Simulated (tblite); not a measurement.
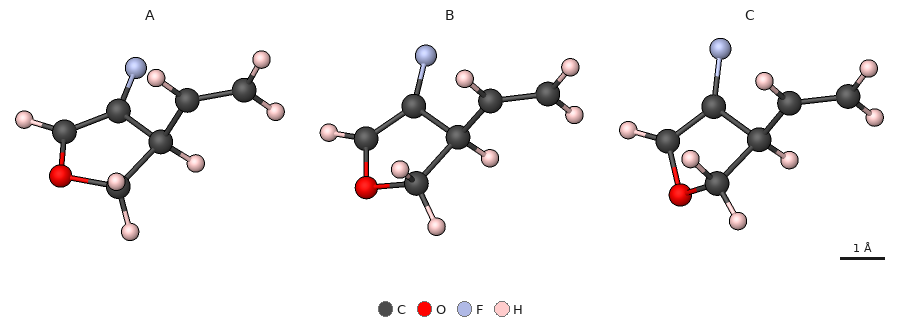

3 geometries from one relaxation of C6H7FO, in shuffled order. Style: ball-and-stick. Shown from a free direction.

Theory: GFN2-xTB geometry optimisation, gas phase (tblite). 

**Order the frames from highest to lowest energy.**

C, B, A. They are steps 0, 21, 62, at +14.2 kcal/mol, +1.76 kcal/mol relative to the last. The largest moves after the best rigid fit, 0.83 Å, are those of F and H atoms. By element the largest moves are H 0.83 Å, F 0.82 Å, O 0.81 Å, C 0.31 Å. Among the contacts that change: C–C 1.454 → 1.502 Å, C–F 1.382 → 1.341 Å, C–O 1.392 → 1.360 Å, C–H 1.122 → 1.094 Å. Among the angles between lasting bonds that change: O–C–H 126.3° → 116.3°, C–C–O 99.1° → 108.2°, O–C–H 116.0° → 107.9°. Groups turn about C–O by about 50°, C–C by about 50°, C–O by about 30°. The energy falls by 14.2 kcal/mol in 62 geometry steps. Cost: 0.29 s on 1 thread of Arm Neoverse V2, on a shared host.
